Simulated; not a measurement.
# Mg_Ga in GaN (F-43m), charge 0

Aim: the structure, spin and electronic states of Mg_Ga in GaN (F-43m) with charge 0. The model is a cell of 54 host atoms with 1 Ga taken out and 1 Mg put in.

Calculated with an electronic-structure code; plane-wave PAW DFT, r2SCAN; relaxation of all atoms of a supercell; PAW set soft_1.

**1. The structure**

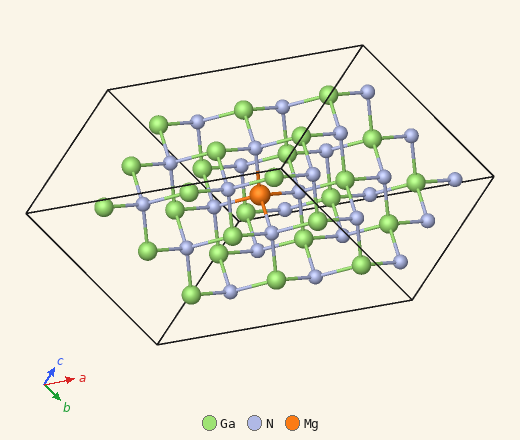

Start, viewed from a free direction; gallium green, nitrogen light blue, magnesium orange.

The cell holds 54 atoms: 26 Ga, 27 N and 1 Mg. Cell: a = 9.542 Å, b = 9.542 Å, c = 9.542 Å, α = 60.0°, β = 60.0°, γ = 60.0°. It derives from GaN (space group F-43m). Nearest the centre at fractional (0.333, 0.667, 0.667): Mg35 at 0.00 Å, N30 at 1.95 Å, N18 at 1.95 Å, N34 at 1.95 Å, N36 at 1.95 Å, Ga33 at 3.18 Å, Ga17 at 3.18 Å, Ga29 at 3.18 Å.

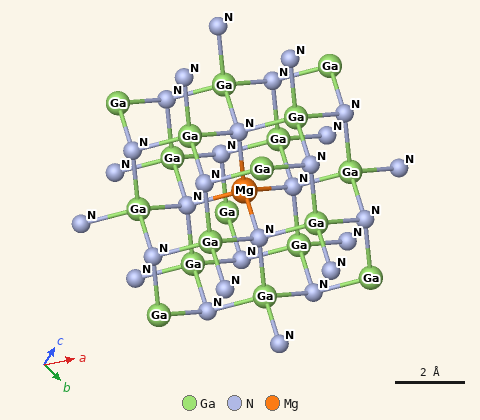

The atoms within 5 Å of the centre.

As a file:

```xyz
54
Lattice="0.0000 6.7473 6.7473 6.7473 0.0000 6.7473 6.7473 6.7473 0.0000" Properties=species:S:1:pos:R:3 pbc="T T T"
Ga    0.0000    0.0000    0.0000
N     1.1245    1.1245    1.1245
Ga    2.2491    2.2491    0.0000
N     3.3736    3.3736    1.1245
Ga    4.4982    4.4982    0.0000
N     5.6227    5.6227    1.1245
Ga    2.2491    0.0000    2.2491
N     3.3736    1.1245    3.3736
Ga    4.4982    2.2491    2.2491
N     5.6227    3.3736    3.3736
Ga    6.7473    4.4982    2.2491
N     7.8718    5.6227    3.3736
Ga    4.4982    0.0000    4.4982
N     5.6227    1.1245    5.6227
Ga    6.7473    2.2491    4.4982
N     7.8718    3.3736    5.6227
Ga    8.9964    4.4982    4.4982
N    10.1209    5.6227    5.6227
Ga    0.0000    2.2491    2.2491
N     1.1245    3.3736    3.3736
Ga    2.2491    4.4982    2.2491
N     3.3736    5.6227    3.3736
Ga    4.4982    6.7473    2.2491
N     5.6227    7.8718    3.3736
Ga    2.2491    2.2491    4.4982
N     3.3736    3.3736    5.6227
Ga    4.4982    4.4982    4.4982
N     5.6227    5.6227    5.6227
Ga    6.7473    6.7473    4.4982
N     7.8718    7.8718    5.6227
Ga    4.4982    2.2491    6.7473
N     5.6227    3.3736    7.8718
Ga    6.7473    4.4982    6.7473
N     7.8718    5.6227    7.8718
Mg    8.9964    6.7473    6.7473
N    10.1209    7.8718    7.8718
Ga    0.0000    4.4982    4.4982
N     1.1245    5.6227    5.6227
Ga    2.2491    6.7473    4.4982
N     3.3736    7.8718    5.6227
Ga    4.4982    8.9964    4.4982
N     5.6227   10.1209    5.6227
Ga    2.2491    4.4982    6.7473
N     3.3736    5.6227    7.8718
Ga    4.4982    6.7473    6.7473
N     5.6227    7.8718    7.8718
Ga    6.7473    8.9964    6.7473
N     7.8718   10.1209    7.8718
Ga    4.4982    4.4982    8.9964
N     5.6227    5.6227   10.1209
Ga    6.7473    6.7473    8.9964
N     7.8718    7.8718   10.1209
Ga    8.9964    8.9964    8.9964
N    10.1209   10.1209   10.1209
```

Screening for the image-charge correction: ε∞ = 6.00, ε0 = 10.56, computed on the host (DFPT, PBEsol, on the r2SCAN cell), and a cell off the functional's own equilibrium shifts the ionic part.

The cell's shortest repeat is 9.5 Å.

The total moment is held at 1 μB.

**2. Relaxing the atoms, r2SCAN**

Each atom starts 0.05 Å or so off its site in a random direction: a symmetric start keeps its symmetry, and would miss off-centre moves and Jahn–Teller distortions. Forces are taken on a 2×2×2 shifted mesh. The electron count is odd, so at least one spin is unpaired; this run locks the moment at 1 μB.

The input, q0_M1.relax/input.yaml:

```yaml
crystal:
  lattice:
    - [0.0, 2.24909694, 2.24909694]
    - [2.24909694, 0.0, 2.24909694]
    - [2.24909694, 2.24909694, 0.0]
  atoms:
    - { symbol: Ga, position: [0.0, 0.0, 0.0] }
    - { symbol: "N", position: [0.25, 0.25, 0.25] }
  supercell: [3, 3, 3]
  defects: [{ substitution: { at: 34, symbol: Mg } }]
basis:
  ecutwfc: 500
  xc_grid: 2
hamiltonian:
  xc: r2scan
  pseudopotentials: { kind: paw, paw: { folder: soft_1 } }
kpoints:
  mp_grid: { grid: [2, 2, 2], shift: [0.5, 0.5, 0.5] }
magnetization:
  spin_polarized: true
  initial_magnetization: 1
  spin_locking: { lock_magnetization: hard }
scf:
  occupations: { method: fixed }
  max_iter: 80
output:
  forces: true
  charged_corrections:
    epsilon: 6.0
    static_epsilon: 10.56
    defect_position: [0.333333, 0.666667, 0.666667]
relax:
  f_tol: 0.02
  max_steps: 60
  random_displacement: { amplitude: 0.05, seed: 9601 }
checkpoint:
  write: "../q0_M1.relax.run"
  compress: false
  write_wavefunctions: false
  write_every: 100000
```

Command:

```
> dft run input.yaml --threads 8 --pin off --max-ram 18841MiB --backend cpu --events-out ev --progress --plain --runs-dir out
```

Numbers of over 12 decimals in the logs are rounded to 6 here.

Log:

```text
[... repeated set-up lines and file paths are left out, and long positions are rounded to six places ...]
Warning: This run holds its total moment fixed (magnetization.spin_locking.lock_magnetization: hard) and mixes its density by anderson or broyden (scf.mixing.algorithm, typed or taken by auto). [...]
Engine: dft, aarch64-unknown-linux-gnu
Pseudopotentials: kind: paw
Pseudopotential: Ga, paw, valence charge 13, recommended cutoff 500 eV (meta_gga), soft_1/Ga.paw
Pseudopotential: N, paw, valence charge 5, recommended cutoff 500 eV (meta_gga), soft_1/N.paw
Pseudopotential: Mg, paw, valence charge 10, recommended cutoff 500 eV (meta_gga), soft_1/Mg.paw
Functional definition: r2SCAN
  parameter k0 = 0.174
  parameter k1 = 0.065
  parameter a1 = 4.9479
  exchange = r2scan_x(k0 = k0, k1 = k1, a1 = a1)
  correlation = r2scan_c
Crystal: 54 atoms, lattice volume = 614.353 Å³
Basis set: ecut = 500 eV, 15593 PW (Γ), exchange–correlation on 144×144×144 points (8 copies of the dense FFT grid, shifted against one another)
Bands: 296, of which v1, the nominal top of the filled ones, is band 242 counted from 1 (241 counted from 0)
Symmetry: 1 space group operations
k-points: 4 of 8 (time reversal used)
Non-local potential: Ga, projectors of the file, l = 0: 2, l = 1: 2, l = 2: 3, l = 3: 1
Non-local potential: N, projectors of the file, l = 0: 2, l = 1: 2, l = 2: 1
Non-local potential: Mg, projectors of the file, l = 0: 3, l = 1: 2, l = 2: 1
PAW form: soft (Blöchl's): semilocal exchange-correlation on the pseudo side does not see the compensation charge
PAW frozen core: Ga, regenerated for the run's functional (the file was generated under x = pbe(κ = 0.804, μ = 0.219515), c = pbe(β = 0.066725))
PAW frozen core: N, regenerated for the run's functional (the file was generated under x = pbe(κ = 0.804, μ = 0.219515), c = pbe(β = 0.066725))
PAW frozen core: Mg, regenerated for the run's functional (the file was generated under x = pbe(κ = 0.804, μ = 0.219515), c = pbe(β = 0.066725))
PAW one-centre angular grid: Ga, 590 points (default); XC on 160 Gauss nodes
PAW one-centre angular grid: N, 302 points (default); XC on 160 Gauss nodes
PAW one-centre angular grid: Mg, 302 points (default); XC on 224 Gauss nodes
Initial density: superposition of atomic densities (chi_scale 0.1, normalization cell, long waves kept (reshape's long-wave potential 0.06 eV rms))
Starting moments: Σ|m| = 1 μB on 54 of 54 sites
Initial wavefunctions: pseudopotential atomic-orbital guess
Functional: x = r2scan, c = r2scan; τ floored in thin density (d = 2e-4 eV/Å³)
SCF iter   1: F=—  HF=-110908.466065 eV  |F-HF|=—  |Δ(HF+E_count)|=         —  Δρ=5.78e-2 (↑5.73e-2 ↓5.78e-2)  dr2=6.86e1  dr2_τ=1.92e0  dr2_m=2.90e-2  M=1.000 μB ∫|m|=1.029 μB  β_m=1.20  ethr=3.10e-3  ⟨swp⟩=4.0  Hψ=6284  notcnv=0  defer=384
preconditioner: auto → Resta (q_TF=auto, 2.621 Å⁻¹)  ε∞=4.4  [insulator: Δε(μ)=0.022 eV  Ē_g=17.777 eV  n_scr=168 (ndim 8)  ℏωp=32.7 eV  f_vac=0.000  ε∞_Penn≈4.4]
spin=Collinear: Resta preconditioning applied to the charge; magnetization (m = ρ↑ − ρ↓) channel mixes plain (no charge-response kernel on spin).
SCF iter   2: F=—  HF=-110897.223952 eV  |F-HF|=—  |Δ(HF+E_count)|=    1.12e1  Δρ=3.69e-2 (↑3.69e-2 ↓3.62e-2)  dr2=2.44e1  dr2_τ=1.01e-1  dr2_m=4.65e-3  M=1.000 μB ∫|m|=1.210 μB  β_m=1.20  ethr=3.10e-3  ⟨swp⟩=2.0  Hψ=4401  notcnv=0  defer=405  κ⁻¹=1.0e0(r=1)
SCF iter   3: F=—  HF=-110895.268005 eV  |F-HF|=—  |Δ(HF+E_count)|=    1.96e0  Δρ=1.74e-2 (↑1.66e-2 ↓1.74e-2)  dr2=3.94e0  dr2_τ=2.39e-2  dr2_m=1.00e-2  M=1.000 μB ∫|m|=1.292 μB  β_m=1.20  ethr=3.10e-3  ⟨swp⟩=2.0  Hψ=3878  notcnv=0  defer=408  κ⁻¹=7.5e-2(r=2)
SCF iter   4: F=—  HF=-110895.253034 eV  |F-HF|=—  |Δ(HF+E_count)|=   1.50e-2  Δρ=9.65e-3 (↑9.65e-3 ↓9.43e-3)  dr2=1.27e0  dr2_τ=1.22e-2  dr2_m=1.40e-3  M=1.000 μB ∫|m|=1.235 μB  β_m=1.20  ethr=8.17e-4  ⟨swp⟩=2.0  Hψ=2608  notcnv=0  defer=416  κ⁻¹=1.4e-2(r=3)
SCF iter   5: F=—  HF=-110895.221819 eV  |F-HF|=—  |Δ(HF+E_count)|=   3.12e-2  Δρ=3.07e-3 (↑2.63e-3 ↓3.07e-3)  dr2=1.59e-1  dr2_τ=1.39e-3  dr2_m=3.33e-3  M=1.000 μB ∫|m|=1.212 μB  β_m=1.20  ethr=2.63e-4  ⟨swp⟩=2.4  Hψ=3144  notcnv=0  defer=420  κ⁻¹=9.8e-4(r=4)
SCF iter   6: F=—  HF=-110895.244732 eV  |F-HF|=—  |Δ(HF+E_count)|=   2.29e-2  Δρ=1.89e-3 (↑1.61e-3 ↓1.89e-3)  dr2=4.32e-2  dr2_τ=6.69e-4  dr2_m=1.18e-3  M=1.000 μB ∫|m|=1.228 μB  β_m=1.20  ethr=3.30e-5  ⟨swp⟩=2.0  Hψ=3699  notcnv=0  defer=420  κ⁻¹=6.8e-4(r=5)
SCF iter   7: F=—  HF=-110895.260363 eV  |F-HF|=—  |Δ(HF+E_count)|=   1.56e-2  Δρ=1.34e-3 (↑1.34e-3 ↓1.28e-3)  dr2=1.97e-2  dr2_τ=1.41e-4  dr2_m=2.74e-4  M=1.000 μB ∫|m|=1.228 μB  β_m=1.20  ethr=8.93e-6  ⟨swp⟩=2.5  Hψ=3707  notcnv=0  defer=420  κ⁻¹=2.2e-4(r=6)
SCF iter   8: F=—  HF=-110895.269233 eV  |F-HF|=—  |Δ(HF+E_count)|=   8.87e-3  Δρ=9.28e-4 (↑7.10e-4 ↓9.28e-4)  dr2=7.98e-3  dr2_τ=5.79e-5  dr2_m=3.57e-4  M=1.000 μB ∫|m|=1.226 μB  β_m=1.20  ethr=4.07e-6  ⟨swp⟩=2.0  Hψ=3687  notcnv=0  defer=420  κ⁻¹=7.1e-5(r=7)
SCF iter   9: F=—  HF=-110895.271405 eV  |F-HF|=—  |Δ(HF+E_count)|=   2.17e-3  Δρ=6.45e-4 (↑5.22e-4 ↓6.45e-4)  dr2=4.72e-3  dr2_τ=2.36e-5  dr2_m=1.45e-4  M=1.000 μB ∫|m|=1.227 μB  β_m=1.20  ethr=1.65e-6  ⟨swp⟩=2.0  Hψ=4106  notcnv=0  defer=420  κ⁻¹=2.9e-5(r=8)
[...]
relax step   4: F+E_penalty+E_count = -110896.91945495 eV  Δ(F+E_penalty+E_count) = +5.011e-3 eV  max|allowed force component| = 1.898e-1 eV/Å  Δτ_max = 0.0204 Å  (16 SCF iters, dr2 threshold 5.36e-7 eV, rejected (line search))
relax step   5: F+E_penalty+E_count = -110896.92656831 eV  Δ(F+E_penalty+E_count) = -2.102e-3 eV  max|allowed force component| = 2.557e-2 eV/Å  Δτ_max = 0.0100 Å  (16 SCF iters, accepted)
relax step   6: F+E_penalty+E_count = -110896.92679937 eV  Δ(F+E_penalty+E_count) = -2.311e-4 eV  max|allowed force component| = 6.411e-3 eV/Å  Δτ_max = 0.0041 Å  (10 SCF iters, accepted)
relax step   7: F+E_penalty+E_count = -110896.92681234 eV  Δ(F+E_penalty+E_count) = -1.297e-5 eV  max|allowed force component| = 1.210e-3 eV/Å  Δτ_max = 0.0008 Å  (7 SCF iters, accepted)
[...]
relax step   8: F+E_penalty+E_count = -110896.92681314 eV  Δ(F+E_penalty+E_count) = -7.979e-7 eV  max|allowed force component| = 2.992e-4 eV/Å  Δτ_max = 0.0001 Å  (3 SCF iters, accepted)
NSCF: frozen V_eff on 4 k-points
the band table was solved once a step of the walk had ended and its energy, with any forces and stress, was formed, with the checks that follow a solve (9305 applications of the Hamiltonian). They found nothing against the state; [...]
iter 1 solved again at ethr=1.35e-11 eV; its pass at ethr=3.10e-3 eV (dr2=6.53e-8 eV) is discarded
SCF iter   1: F=—  HF=-110896.926813 eV  |F-HF|=—  |Δ(HF+E_count)|=         —  Δρ=2.69e-6 (↑2.63e-6 ↓2.69e-6)  dr2=6.53e-8  dr2_τ=3.56e-10  dr2_m=1.18e-10  M=1.000 μB ∫|m|=1.236 μB  β_m=1.20  ethr=1.35e-11  ⟨swp⟩=1.0  Hψ=6592  notcnv=0
SCF iter   2: F=-110896.926813 eV  HF=-110896.926813 eV  |F-HF|=8.44e-10  |Δ(HF+E_count)|=  4.07e-10  Δρ=1.87e-6 (↑1.87e-6 ↓1.87e-6)  dr2=3.48e-8  dr2_τ=1.18e-10  dr2_m=1.85e-11  M=1.000 μB ∫|m|=1.236 μB  ethr=1.35e-11  ⟨swp⟩=2.0  Hψ=4332  notcnv=0
SCF 9 converged in 2 iterations: F = -110896.926813 eV  dr2 = 3.48e-8
NSCF: frozen V_eff on 4 k-points
the band table was solved once a step of the walk had ended and its energy, with any forces and stress, was formed, with the checks that follow a solve (7115 applications of the Hamiltonian). They found nothing against the state; [...]
SCF converged after 2 iterations
Stability not checked: this state was not tested for a lower state beside it, because the mixer in use, unlike msr1, does not test its closes by its own steps (another_mixer; see scf.mixing.algorithm and scf.lower_state_search)
Magnetization: 1.0000 μB (242.0000 up, 241.0000 down)
Absolute magnetization: 1.2374 μB (∫|ρ↑−ρ↓|, with the PAW one-centre terms)
Spin contamination: 0.0020 ħ² per cell (⟨S²⟩ above its minimum at these occupations)
Per-site moments (μB) at R_I (Å): [(0.000357617, 0.803162), (0.015841, 0.803996), (0.000363869, 0.802736), [... 51 left out ...]
Free energy (F): -110896.926813 eV
Harris-Foulkes:  -110896.926813 eV  (|F-HF|=8.44e-10)
Internal energy: -110896.926813 eV  (E = F + TS)
E sigma→0 (E₀):  -110896.926813 eV
Fermi energy:    9.355072 (↑ 9.238847, ↓ 9.355072) eV
--- Per-component energies (eV) ---
  E_band       = -742.236289
  E_kinetic    = 6454.193686
  E_local      = -38624.171538  (includes V_loc(G=0)·N_el)
  E_nonlocal   = -1148.935388
  E_hartree    = 23981.153729
  E_xc         = -3097.762003
  E_vxc        = -3762.710559  (∫ρ·V_xc dr)
  E_paw        = -56108.113512  (= ΣΔE_a)
  E_vpaw       = -11829.038788  (= ΣTr[D̂ρ^β])
  E_aug_tail   = 0.000454  (compensation charges beyond the density's cutoff)
  E_vtau       = 206.118765  (kinetic-family band-sum trace: ∫τ·v_τ [+ j·A + Jᵃ·Aᵃ] dr)
  E_ewald      = -42335.488084
  E_core_change = -17.804157  (= ΣΔE_core)
  E_smearing   = -0.000000  (= −TS)
  E_closure    = 0.000000  (closes the sum)
  Σ components = -110896.926813   (vs F -110896.926813, Δ=0.00e0)
--- Forces (eV/Å), atoms counted from 1 ---
  atom   1  Ga    -0.00001794     0.00021672    -0.00012742
  atom   2  N      0.00018759     0.00019619     0.00006439
  [... 14 atoms left out ...]
  atom  17  Ga     0.00005510     0.00012951    -0.00004033
  atom  18  N      0.00015291    -0.00024377     0.00000759
  [... 6 atoms left out ...]
  atom  25  Ga    -0.00008310     0.00027683    -0.00020002
  [... 3 atoms left out ...]
  atom  29  Ga     0.00007218     0.00013025    -0.00012201
  atom  30  N     -0.00004146     0.00002814    -0.00003124
  [... 2 atoms left out ...]
  atom  33  Ga     0.00012143     0.00019508     0.00000626
  atom  34  N     -0.00000175    -0.00013195     0.00004140
  atom  35  Mg    -0.00002761     0.00011001     0.00003494
  atom  36  N      0.00000887    -0.00019592    -0.00009643
  [... 10 atoms left out ...]
  atom  47  Ga     0.00001307     0.00021493    -0.00027214
  [... 7 atoms left out ...]
  max |Σ_I F_I| component: 4.47e-3 eV/Å
--- Band table (eV; the first three rows and the last of 8) ---
  k-point 0 ↑: bands = ["-66.1076", "-31.2343", "-31.2300", "-31.2154", [... 288 left out ...] "18.8138", "18.9241", "19.6763", "20.0834"]
  k-point 1 ↑: bands = ["-66.1076", "-31.2343", "-31.2300", "-31.2154", [... 288 left out ...] "18.4078", "19.0432", "19.2467", "19.5321"]
  [... further k-points left out ...]
--- Relaxed structure (8 steps of the walk, 7 accepted, 0 SCFs on fresh bases) ---
  F+E_penalty+E_count = -110896.92681314 eV   max|allowed force component| = 2.992e-4 eV/Å
  atoms:
    - { symbol: Ga, position: [0.000761, 0.000145, -0.000716] }
    - { symbol: N, position: [0.083826, 0.083681, 0.082849] }
    [... 14 atoms left out ...]
    - { symbol: Ga, position: [-0.000150, 0.667552, 0.666899] }
    - { symbol: N, position: [0.072159, 0.754127, 0.753076] }
    [... 6 atoms left out ...]
    - { symbol: Ga, position: [0.334382, 0.333824, -0.001449] }
    [... 3 atoms left out ...]
    - { symbol: Ga, position: [0.334437, 0.333172, 0.666955] }
    - { symbol: N, position: [0.420413, 0.406191, 0.752882] }
    [... 2 atoms left out ...]
    - { symbol: Ga, position: [0.334374, 0.667546, 0.332346] }
    - { symbol: N, position: [0.420632, 0.754155, 0.404558] }
    - { symbol: Mg, position: [0.333921, 0.666968, 0.666458] }
    - { symbol: N, position: [0.419892, 0.753459, 0.752357] }
    [... 10 atoms left out ...]
    - { symbol: Ga, position: [0.666049, 0.333781, 0.666914] }
    [... 7 atoms left out ...]
```

The job ended after 8.9 min (8 threads of Arm Neoverse V2, shared host; peak memory 8.6 GiB).

The steps of the relaxation:

| step | energy less that of the first step (eV) | largest force component (eV/Å) |
| --- | --- | --- |
| 1 | 0.0000 | 2.1699 |
| 2 | -1.2360 | 1.2077 |
| 3 | -1.6520 | 0.0926 |
| 4 | -1.6470 | 0.1898 |
| 5 | -1.6541 | 0.0256 |
| 6 | -1.6543 | 0.0064 |
| 7 | -1.6543 | 0.0012 |
| 8 | -1.6543 | 0.0003 |

Relaxation step 4 was tried and not accepted.

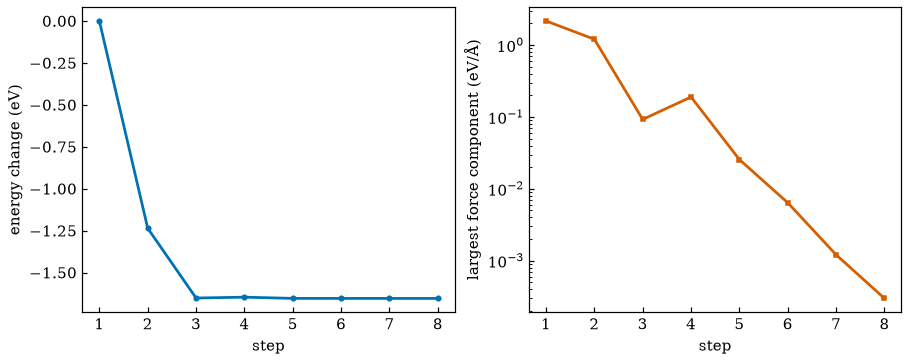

Energy and largest force along the relaxation.

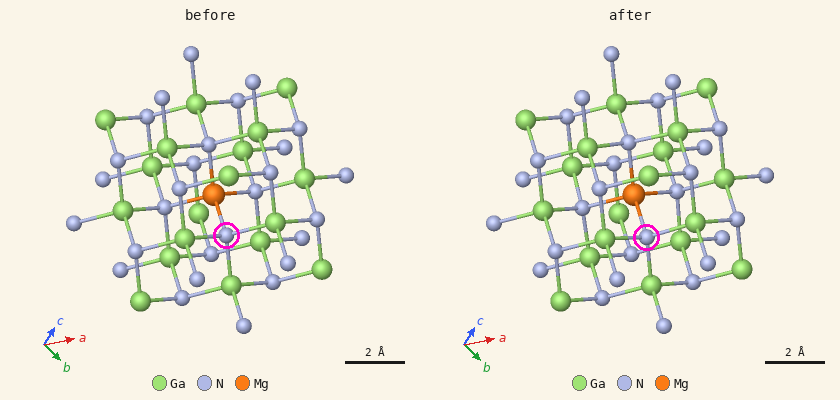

Before and after: the atoms that start within 5 Å of the centre. N34, which moves most, is ringed if it is among them.

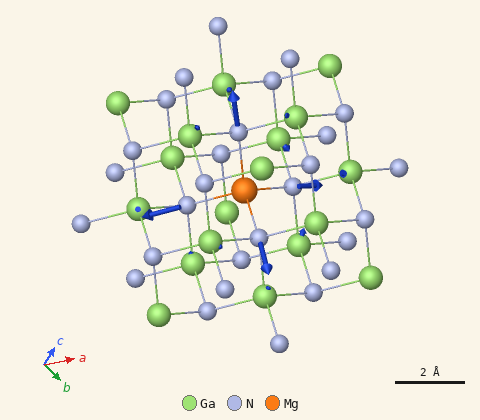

Displacements in the relaxation from the typed sites near the centre, exaggerated, the mean shift taken out; the longest in the cell stands for 0.09 Å.

The atoms that moved most (Å, from the sites as typed, ahead of the random displacement, the mean shift of all atoms taken out):

```
atom      dx      dy      dz  length
 N34  -0.053  -0.054   0.050   0.091
 N18   0.049  -0.054  -0.053   0.090
 N30  -0.051   0.045  -0.050   0.085
 N36   0.040   0.038   0.040   0.068
Ga31  -0.006  -0.005   0.015   0.017
Ga53   0.015  -0.004  -0.006   0.017
Ga23  -0.005   0.015  -0.005   0.017
Ga29   0.001   0.010   0.001   0.010
```

The largest force component ends at 0.0003 eV/Å, within the tolerance of 0.02 eV/Å. The energy fell by 1.65 eV, counted from the randomly displaced start.

Neighbours of Mg35 at the end:

```
atom  distance (Å)
 N36         2.013
 N30         2.032
 N18         2.039
 N34         2.040
Ga31         3.170
Ga53         3.170
Ga23         3.172
Ga25         3.174
Ga47         3.174
Ga13         3.175
Ga51         3.176
 Ga5         3.178
Ga21         3.179
Ga29         3.180
Ga17         3.183
Ga33         3.183
```

**3. What came out**

| Item | Value |
| --- | --- |
| charge | 0 |
| total moment | 1.00 μB, locked in the input |
| energy gained in the first finished relaxation of this state as set up | 1.65 eV, from the randomly displaced start |
| largest displacement from the ideal sites | 0.09 Å |
| neighbours of Mg35 | N 2.01, N 2.03, N 2.04, N 2.04, Ga 3.17, Ga 3.17, Ga 3.17, Ga 3.17, Ga 3.17, Ga 3.18, Ga 3.18, Ga 3.18, Ga 3.18, Ga 3.18 Å |
| move of Mg35 off its site | 0.00 Å |

**Reading.** At charge 0 the cell relaxes by 1.65 eV from its start (a figure that depends in part on that start) in its first finished relaxation; after the last one (r2SCAN) atoms stand up to 0.09 Å from the ideal sites. The energy fell by 1.654 eV from the randomly displaced start; against the sites as typed, N34 ends farthest off, by 0.09 Å, once the mean shift is taken out. The character of the states at the filling edge was not obtained, because no run with that analysis finished for this charge. Keep in mind: r2SCAN makes the gap too small and tends to spread out bound carriers.

[Logs are printed without paths, hosts, clocks, repeated set-up lines and the standing remarks that a program may print on its own settings, such as how far it seeks lower states.]

[Hosts, paths, dates, database ids (printed as entryN), source tags and the programs' standing remarks are cut or masked in the printed files.]

[A defect's name tells the site on which it was built; relaxed atoms can leave that site.]

[For some hosts the program warned that the k-mesh of the response run may be too coarse for force constants and the static dielectric constant; such warnings are not shown here.]
